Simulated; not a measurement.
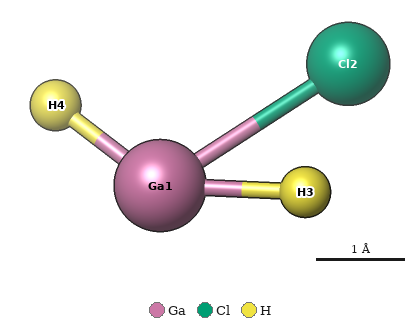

Fig. 1: The starting structure (ball-and-stick view, seen at a tilt; atoms are numbered from 1 in the order of the input). Sticks mark near contacts.

**Run report: GaH2Cl, molecular dynamics (part 1 of 3)**

GaH2Cl, computed with RKS PBE-D4/def2-SVP.

It belongs to a series of runs on one base structure; here: dynamics from the highest image of the converged band. Figures and captions count atoms from 1; the log counts them from 0 in places.

The input:
```yaml
crystal:
  periodic: [false, false, false]
  atoms:
    - { symbol: Ga, position_ang: [0.250309, 0.0, -0.56445] }
    - { symbol: Cl, position_ang: [1.303785, 0.0, 1.809616] }
    - { symbol: H, position_ang: [1.744957, 0.0, 0.205011] }
    - { symbol: H, position_ang: [-1.341451, 0.0, -0.319976] }
basis:
  gaussian: { orbitals: def2-SVP }
hamiltonian:
  xc: pbe
  dispersion: d4
md:
  timestep: 0.5
  n_steps: 200
  ensemble: nve
  temperature: 100.0
  initial_velocities: maxwell_boltzmann
  seed: 9561
```

Machine: 1 thread of AMD EPYC (Zen 5), 32 GiB of memory available, shared host.

Run as:
```bash
dft run input.yaml --threads 1 --pin off --max-ram 2048MiB --backend cpu --events-out ev --progress --plain --runs-dir out
```

What the program printed:
```
Engine: dft, x86_64-unknown-linux-gnu
Functional definition: PBE
  parameter kappa = 0.804
  parameter beta = 0.06672455060314922
  exchange = pbe_x(kappa = kappa, mu = beta*pi^2/3)
  correlation = pbe_c(beta = beta)
666 factors; their error is unknown
mean field evaluation 1: about -64906.6692 eV, gradient 3.0e1 eV
mean field evaluation 2: about -64896.9660 eV, gradient 6.7e1 eV
mean field evaluation 4: about -64908.2058 eV, gradient 5.0e0 eV
mean field evaluation 8: about -64908.2762 eV, gradient 9.3e-2 eV
mean field evaluation 16: about -64908.2762 eV, gradient 1.9e-5 eV
mean field -64908.27620784 eV, -2385.3351542282 hartree, gradient 1.9e-5 eV, S^2 0.000000; 0 other end points of the search recorded, 0 dependent functions left out
the calculation of the forces begins
reference -64908.27623877 eV, -2385.3351553651 hartree; 25, 25 occupied and 35, 35 virtual orbitals, 666 factors
md step     0: t =     0.00 fs  T =   100.0 K  F+E_penalty+E_count = -64908.33707868 eV  E_kin = 0.025852 eV  conserved = -64908.31122668 eV  (27 SCF iters)
these checks for a lower state are left out or cut short: starts, cluster_reference, orbital_swaps, neighbouring_geometries, increment
666 factors; their error is unknown
mean field -64908.27597737 eV, -2385.3351457587 hartree, gradient 5.5e-5 eV, S^2 0.000000; 0 other end points of the search recorded, 0 dependent functions left out
the calculation of the forces begins
reference -64908.27600833 eV, -2385.3351468965 hartree; 25, 25 occupied and 35, 35 virtual orbitals, 666 factors
md step     1: t =     0.50 fs  T =    99.0 K  F+E_penalty+E_count = -64908.33681381 eV  E_kin = 0.025588 eV  conserved = -64908.31122576 eV  (26 SCF iters)
[... from here on the SCF iterations and repeated set-up lines of each step are left out, up to the last step ...]
md step     2: t =     1.00 fs  T =    96.1 K  F+E_penalty+E_count = -64908.33607476 eV  E_kin = 0.024853 eV  conserved = -64908.31122188 eV  (26 SCF iters)
md step     3: t =     1.50 fs  T =    91.7 K  F+E_penalty+E_count = -64908.33492203 eV  E_kin = 0.023706 eV  conserved = -64908.31121629 eV  (26 SCF iters)
md step     4: t =     2.00 fs  T =    86.0 K  F+E_penalty+E_count = -64908.33344269 eV  E_kin = 0.022233 eV  conserved = -64908.31120940 eV  (26 SCF iters)
md step     5: t =     2.50 fs  T =    79.5 K  F+E_penalty+E_count = -64908.33174345 eV  E_kin = 0.020541 eV  conserved = -64908.31120205 eV  (26 SCF iters)
md step     6: t =     3.00 fs  T =    72.5 K  F+E_penalty+E_count = -64908.32994079 eV  E_kin = 0.018746 eV  conserved = -64908.31119474 eV  (26 SCF iters)
md step     7: t =     3.50 fs  T =    65.6 K  F+E_penalty+E_count = -64908.32815198 eV  E_kin = 0.016964 eV  conserved = -64908.31118785 eV  (22 SCF iters)
md step     8: t =     4.00 fs  T =    59.2 K  F+E_penalty+E_count = -64908.32648682 eV  E_kin = 0.015305 eV  conserved = -64908.31118217 eV  (20 SCF iters)
md step     9: t =     4.50 fs  T =    53.6 K  F+E_penalty+E_count = -64908.32503892 eV  E_kin = 0.013861 eV  conserved = -64908.31117770 eV  (19 SCF iters)
md step    10: t =     5.00 fs  T =    49.1 K  F+E_penalty+E_count = -64908.32388080 eV  E_kin = 0.012706 eV  conserved = -64908.31117483 eV  (19 SCF iters)
md step    11: t =     5.50 fs  T =    46.0 K  F+E_penalty+E_count = -64908.32305874 eV  E_kin = 0.011885 eV  conserved = -64908.31117374 eV  (19 SCF iters)
md step    12: t =     6.00 fs  T =    44.2 K  F+E_penalty+E_count = -64908.32259058 eV  E_kin = 0.011416 eV  conserved = -64908.31117444 eV  (18 SCF iters)
md step    13: t =     6.50 fs  T =    43.7 K  F+E_penalty+E_count = -64908.32246532 eV  E_kin = 0.011288 eV  conserved = -64908.31117686 eV  (18 SCF iters)
md step    14: t =     7.00 fs  T =    44.3 K  F+E_penalty+E_count = -64908.32264465 eV  E_kin = 0.011464 eV  conserved = -64908.31118079 eV  (18 SCF iters)
md step    15: t =     7.50 fs  T =    46.0 K  F+E_penalty+E_count = -64908.32306639 eV  E_kin = 0.011881 eV  conserved = -64908.31118588 eV  (18 SCF iters)
md step    16: t =     8.00 fs  T =    48.2 K  F+E_penalty+E_count = -64908.32364976 eV  E_kin = 0.012458 eV  conserved = -64908.31119174 eV  (20 SCF iters)
md step    17: t =     8.50 fs  T =    50.7 K  F+E_penalty+E_count = -64908.32430179 eV  E_kin = 0.013104 eV  conserved = -64908.31119790 eV  (22 SCF iters)
md step    18: t =     9.00 fs  T =    53.1 K  F+E_penalty+E_count = -64908.32492498 eV  E_kin = 0.013721 eV  conserved = -64908.31120382 eV  (26 SCF iters)
md step    19: t =     9.50 fs  T =    55.0 K  F+E_penalty+E_count = -64908.32542543 eV  E_kin = 0.014216 eV  conserved = -64908.31120905 eV  (26 SCF iters)
md step    20: t =    10.00 fs  T =    56.1 K  F+E_penalty+E_count = -64908.32572083 eV  E_kin = 0.014508 eV  conserved = -64908.31121311 eV  (26 SCF iters)
md step    21: t =    10.50 fs  T =    56.2 K  F+E_penalty+E_count = -64908.32574706 eV  E_kin = 0.014532 eV  conserved = -64908.31121482 eV  (26 SCF iters)
md step    22: t =    11.00 fs  T =    55.1 K  F+E_penalty+E_count = -64908.32546753 eV  E_kin = 0.014252 eV  conserved = -64908.31121551 eV  (26 SCF iters)
md step    23: t =    11.50 fs  T =    52.8 K  F+E_penalty+E_count = -64908.32487244 eV  E_kin = 0.013658 eV  conserved = -64908.31121427 eV  (26 SCF iters)
md step    24: t =    12.00 fs  T =    49.4 K  F+E_penalty+E_count = -64908.32398372 eV  E_kin = 0.012772 eV  conserved = -64908.31121130 eV  (26 SCF iters)
md step    25: t =    12.50 fs  T =    45.0 K  F+E_penalty+E_count = -64908.32285263 eV  E_kin = 0.011646 eV  conserved = -64908.31120657 eV  (26 SCF iters)
md step    26: t =    13.00 fs  T =    40.1 K  F+E_penalty+E_count = -64908.32155676 eV  E_kin = 0.010356 eV  conserved = -64908.31120059 eV  (26 SCF iters)
md step    27: t =    13.50 fs  T =    34.8 K  F+E_penalty+E_count = -64908.32019328 eV  E_kin = 0.008999 eV  conserved = -64908.31119388 eV  (26 SCF iters)
md step    28: t =    14.00 fs  T =    29.7 K  F+E_penalty+E_count = -64908.31887102 eV  E_kin = 0.007684 eV  conserved = -64908.31118700 eV  (26 SCF iters)
md step    29: t =    14.50 fs  T =    25.2 K  F+E_penalty+E_count = -64908.31770128 eV  E_kin = 0.006521 eV  conserved = -64908.31118037 eV  (26 SCF iters)
md step    30: t =    15.00 fs  T =    21.7 K  F+E_penalty+E_count = -64908.31678929 eV  E_kin = 0.005615 eV  conserved = -64908.31117478 eV  (21 SCF iters)
md step    31: t =    15.50 fs  T =    19.6 K  F+E_penalty+E_count = -64908.31622522 eV  E_kin = 0.005055 eV  conserved = -64908.31117051 eV  (22 SCF iters)
md step    32: t =    16.00 fs  T =    19.0 K  F+E_penalty+E_count = -64908.31607819 eV  E_kin = 0.004910 eV  conserved = -64908.31116781 eV  (21 SCF iters)
md step    33: t =    16.50 fs  T =    20.2 K  F+E_penalty+E_count = -64908.31639196 eV  E_kin = 0.005225 eV  conserved = -64908.31116679 eV  (21 SCF iters)
md step    34: t =    17.00 fs  T =    23.3 K  F+E_penalty+E_count = -64908.31718318 eV  E_kin = 0.006016 eV  conserved = -64908.31116739 eV  (21 SCF iters)
md step    35: t =    17.50 fs  T =    28.1 K  F+E_penalty+E_count = -64908.31844177 eV  E_kin = 0.007273 eV  conserved = -64908.31116897 eV  (22 SCF iters)
md step    36: t =    18.00 fs  T =    34.7 K  F+E_penalty+E_count = -64908.32013587 eV  E_kin = 0.008964 eV  conserved = -64908.31117213 eV  (25 SCF iters)
md step    37: t =    18.50 fs  T =    42.7 K  F+E_penalty+E_count = -64908.32221398 eV  E_kin = 0.011038 eV  conserved = -64908.31117602 eV  (25 SCF iters)
md step    38: t =    19.00 fs  T =    52.0 K  F+E_penalty+E_count = -64908.32461314 eV  E_kin = 0.013433 eV  conserved = -64908.31118019 eV  (25 SCF iters)
md step    39: t =    19.50 fs  T =    62.2 K  F+E_penalty+E_count = -64908.32726557 eV  E_kin = 0.016081 eV  conserved = -64908.31118419 eV  (25 SCF iters)
md step    40: t =    20.00 fs  T =    73.2 K  F+E_penalty+E_count = -64908.33010613 eV  E_kin = 0.018919 eV  conserved = -64908.31118756 eV  (25 SCF iters)
md step    41: t =    20.50 fs  T =    84.7 K  F+E_penalty+E_count = -64908.33307957 eV  E_kin = 0.021890 eV  conserved = -64908.31118988 eV  (26 SCF iters)
md step    42: t =    21.00 fs  T =    96.5 K  F+E_penalty+E_count = -64908.33614801 eV  E_kin = 0.024956 eV  conserved = -64908.31119168 eV  (25 SCF iters)
md step    43: t =    21.50 fs  T =   108.7 K  F+E_penalty+E_count = -64908.33929337 eV  E_kin = 0.028102 eV  conserved = -64908.31119125 eV  (25 SCF iters)
md step    44: t =    22.00 fs  T =   121.2 K  F+E_penalty+E_count = -64908.34252581 eV  E_kin = 0.031337 eV  conserved = -64908.31118872 eV  (25 SCF iters)
md step    45: t =    22.50 fs  T =   134.2 K  F+E_penalty+E_count = -64908.34588453 eV  E_kin = 0.034700 eV  conserved = -64908.31118433 eV  (25 SCF iters)
md step    46: t =    23.00 fs  T =   148.0 K  F+E_penalty+E_count = -64908.34943854 eV  E_kin = 0.038261 eV  conserved = -64908.31117796 eV  (25 SCF iters)
md step    47: t =    23.50 fs  T =   162.9 K  F+E_penalty+E_count = -64908.35328685 eV  E_kin = 0.042117 eV  conserved = -64908.31117004 eV  (24 SCF iters)
md step    48: t =    24.00 fs  T =   179.5 K  F+E_penalty+E_count = -64908.35755567 eV  E_kin = 0.046395 eV  conserved = -64908.31116063 eV  (24 SCF iters)
md step    49: t =    24.50 fs  T =   198.2 K  F+E_penalty+E_count = -64908.36239566 eV  E_kin = 0.051246 eV  conserved = -64908.31115001 eV  (24 SCF iters)
md step    50: t =    25.00 fs  T =   219.9 K  F+E_penalty+E_count = -64908.36797762 eV  E_kin = 0.056839 eV  conserved = -64908.31113850 eV  (24 SCF iters)
md step    51: t =    25.50 fs  T =   245.1 K  F+E_penalty+E_count = -64908.37448776 eV  E_kin = 0.063361 eV  conserved = -64908.31112641 eV  (24 SCF iters)
md step    52: t =    26.00 fs  T =   274.7 K  F+E_penalty+E_count = -64908.38212188 eV  E_kin = 0.071009 eV  conserved = -64908.31111305 eV  (24 SCF iters)
md step    53: t =    26.50 fs  T =   309.4 K  F+E_penalty+E_count = -64908.39108474 eV  E_kin = 0.079984 eV  conserved = -64908.31110071 eV  (24 SCF iters)
md step    54: t =    27.00 fs  T =   350.0 K  F+E_penalty+E_count = -64908.40157987 eV  E_kin = 0.090491 eV  conserved = -64908.31108863 eV  (23 SCF iters)
md step    55: t =    27.50 fs  T =   397.4 K  F+E_penalty+E_count = -64908.41381016 eV  E_kin = 0.102733 eV  conserved = -64908.31107699 eV  (24 SCF iters)
md step    56: t =    28.00 fs  T =   452.2 K  F+E_penalty+E_count = -64908.42797418 eV  E_kin = 0.116909 eV  conserved = -64908.31106559 eV  (24 SCF iters)
md step    57: t =    28.50 fs  T =   515.3 K  F+E_penalty+E_count = -64908.44426626 eV  E_kin = 0.133211 eV  conserved = -64908.31105516 eV  (24 SCF iters)
md step    58: t =    29.00 fs  T =   587.3 K  F+E_penalty+E_count = -64908.46287457 eV  E_kin = 0.151829 eV  conserved = -64908.31104513 eV  (24 SCF iters, 3 dispersion substeps)
md step    59: t =    29.50 fs  T =   669.0 K  F+E_penalty+E_count = -64908.48398460 eV  E_kin = 0.172949 eV  conserved = -64908.31103518 eV  (24 SCF iters, 3 dispersion substeps)
md step    60: t =    30.00 fs  T =   761.1 K  F+E_penalty+E_count = -64908.50778168 eV  E_kin = 0.196758 eV  conserved = -64908.31102372 eV  (24 SCF iters, 3 dispersion substeps)
md step    61: t =    30.50 fs  T =   864.3 K  F+E_penalty+E_count = -64908.53446233 eV  E_kin = 0.223450 eV  conserved = -64908.31101275 eV  (24 SCF iters, 3 dispersion substeps)
md step    62: t =    31.00 fs  T =   979.6 K  F+E_penalty+E_count = -64908.56423513 eV  E_kin = 0.253235 eV  conserved = -64908.31100023 eV  (24 SCF iters, 3 dispersion substeps)
md step    63: t =    31.50 fs  T =  1107.6 K  F+E_penalty+E_count = -64908.59733522 eV  E_kin = 0.286349 eV  conserved = -64908.31098599 eV  (24 SCF iters, 3 dispersion substeps)
md step    64: t =    32.00 fs  T =  1249.7 K  F+E_penalty+E_count = -64908.63402944 eV  E_kin = 0.323060 eV  conserved = -64908.31096992 eV  (24 SCF iters, 3 dispersion substeps)
md step    65: t =    32.50 fs  T =  1406.7 K  F+E_penalty+E_count = -64908.67461831 eV  E_kin = 0.363666 eV  conserved = -64908.31095250 eV  (24 SCF iters, 3 dispersion substeps)
md step    66: t =    33.00 fs  T =  1580.1 K  F+E_penalty+E_count = -64908.71942857 eV  E_kin = 0.408494 eV  conserved = -64908.31093466 eV  (25 SCF iters, 3 dispersion substeps)
md step    67: t =    33.50 fs  T =  1771.1 K  F+E_penalty+E_count = -64908.76879311 eV  E_kin = 0.457873 eV  conserved = -64908.31092024 eV  (24 SCF iters, 3 dispersion substeps)
md step    68: t =    34.00 fs  T =  1980.9 K  F+E_penalty+E_count = -64908.82300370 eV  E_kin = 0.512090 eV  conserved = -64908.31091413 eV  (23 SCF iters, 3 dispersion substeps)
md step    69: t =    34.50 fs  T =  2210.0 K  F+E_penalty+E_count = -64908.88224081 eV  E_kin = 0.571318 eV  conserved = -64908.31092301 eV  (24 SCF iters, 3 dispersion substeps)
md step    70: t =    35.00 fs  T =  2458.3 K  F+E_penalty+E_count = -64908.94648242 eV  E_kin = 0.635528 eV  conserved = -64908.31095424 eV  (23 SCF iters, 3 dispersion substeps)
md step    71: t =    35.50 fs  T =  2724.7 K  F+E_penalty+E_count = -64909.01540478 eV  E_kin = 0.704390 eV  conserved = -64908.31101436 eV  (23 SCF iters, 3 dispersion substeps)
md step    72: t =    36.00 fs  T =  3006.3 K  F+E_penalty+E_count = -64909.08829622 eV  E_kin = 0.777189 eV  conserved = -64908.31110745 eV  (23 SCF iters, 3 dispersion substeps)
md step    73: t =    36.50 fs  T =  3298.7 K  F+E_penalty+E_count = -64909.16400916 eV  E_kin = 0.852776 eV  conserved = -64908.31123293 eV  (23 SCF iters, 3 dispersion substeps)
md step    74: t =    37.00 fs  T =  3595.8 K  F+E_penalty+E_count = -64909.24097508 eV  E_kin = 0.929590 eV  conserved = -64908.31138462 eV  (23 SCF iters, 3 dispersion substeps)
md step    75: t =    37.50 fs  T =  3890.4 K  F+E_penalty+E_count = -64909.31729199 eV  E_kin = 1.005739 eV  conserved = -64908.31155320 eV  (23 SCF iters, 3 dispersion substeps)
md step    76: t =    38.00 fs  T =  4174.3 K  F+E_penalty+E_count = -64909.39086402 eV  E_kin = 1.079139 eV  conserved = -64908.31172518 eV  (23 SCF iters, 3 dispersion substeps)
md step    77: t =    38.50 fs  T =  4439.5 K  F+E_penalty+E_count = -64909.45959135 eV  E_kin = 1.147707 eV  conserved = -64908.31188428 eV  (23 SCF iters, 3 dispersion substeps)
md step    78: t =    39.00 fs  T =  4678.8 K  F+E_penalty+E_count = -64909.52157876 eV  E_kin = 1.209559 eV  conserved = -64908.31201952 eV  (23 SCF iters, 3 dispersion substeps)
md step    79: t =    39.50 fs  T =  4886.2 K  F+E_penalty+E_count = -64909.57529711 eV  E_kin = 1.263175 eV  conserved = -64908.31212226 eV  (23 SCF iters, 3 dispersion substeps)
md step    80: t =    40.00 fs  T =  5057.7 K  F+E_penalty+E_count = -64909.61970018 eV  E_kin = 1.307515 eV  conserved = -64908.31218543 eV  (24 SCF iters, 3 dispersion substeps)
md step    81: t =    40.50 fs  T =  5191.4 K  F+E_penalty+E_count = -64909.65428861 eV  E_kin = 1.342079 eV  conserved = -64908.31220942 eV  (24 SCF iters, 3 dispersion substeps)
md step    82: t =    41.00 fs  T =  5287.4 K  F+E_penalty+E_count = -64909.67909691 eV  E_kin = 1.366898 eV  conserved = -64908.31219891 eV  (24 SCF iters, 3 dispersion substeps)
md step    83: t =    41.50 fs  T =  5347.6 K  F+E_penalty+E_count = -64909.69462335 eV  E_kin = 1.382462 eV  conserved = -64908.31216118 eV  (23 SCF iters, 3 dispersion substeps)
md step    84: t =    42.00 fs  T =  5375.3 K  F+E_penalty+E_count = -64909.70172563 eV  E_kin = 1.389622 eV  conserved = -64908.31210349 eV  (23 SCF iters, 3 dispersion substeps)
md step    85: t =    42.50 fs  T =  5374.7 K  F+E_penalty+E_count = -64909.70151203 eV  E_kin = 1.389478 eV  conserved = -64908.31203356 eV  (23 SCF iters, 3 dispersion substeps)
md step    86: t =    43.00 fs  T =  5350.7 K  F+E_penalty+E_count = -64909.69523116 eV  E_kin = 1.383273 eV  conserved = -64908.31195812 eV  (23 SCF iters, 3 dispersion substeps)
md step    87: t =    43.50 fs  T =  5308.3 K  F+E_penalty+E_count = -64909.68417262 eV  E_kin = 1.372290 eV  conserved = -64908.31188291 eV  (24 SCF iters, 3 dispersion substeps)
md step    88: t =    44.00 fs  T =  5252.1 K  F+E_penalty+E_count = -64909.66958558 eV  E_kin = 1.357774 eV  conserved = -64908.31181200 eV  (24 SCF iters, 3 dispersion substeps)
md step    89: t =    44.50 fs  T =  5186.7 K  F+E_penalty+E_count = -64909.65261829 eV  E_kin = 1.340870 eV  conserved = -64908.31174848 eV  (24 SCF iters, 3 dispersion substeps)
md step    90: t =    45.00 fs  T =  5116.0 K  F+E_penalty+E_count = -64909.63427776 eV  E_kin = 1.322584 eV  conserved = -64908.31169389 eV  (24 SCF iters, 3 dispersion substeps)
md step    91: t =    45.50 fs  T =  5043.2 K  F+E_penalty+E_count = -64909.61540725 eV  E_kin = 1.303758 eV  conserved = -64908.31164962 eV  (24 SCF iters, 3 dispersion substeps)
md step    92: t =    46.00 fs  T =  4970.8 K  F+E_penalty+E_count = -64909.59667392 eV  E_kin = 1.285058 eV  conserved = -64908.31161560 eV  (24 SCF iters, 3 dispersion substeps)
md step    93: t =    46.50 fs  T =  4900.9 K  F+E_penalty+E_count = -64909.57857339 eV  E_kin = 1.266982 eV  conserved = -64908.31159160 eV  (24 SCF iters, 3 dispersion substeps)
```

Run time: the PBE-D4/def2-SVP dynamics run behind this (4 atoms in its input) took 97 s on one thread of AMD EPYC 9R45 (Zen 5). The machine was shared, and the program was a development build.
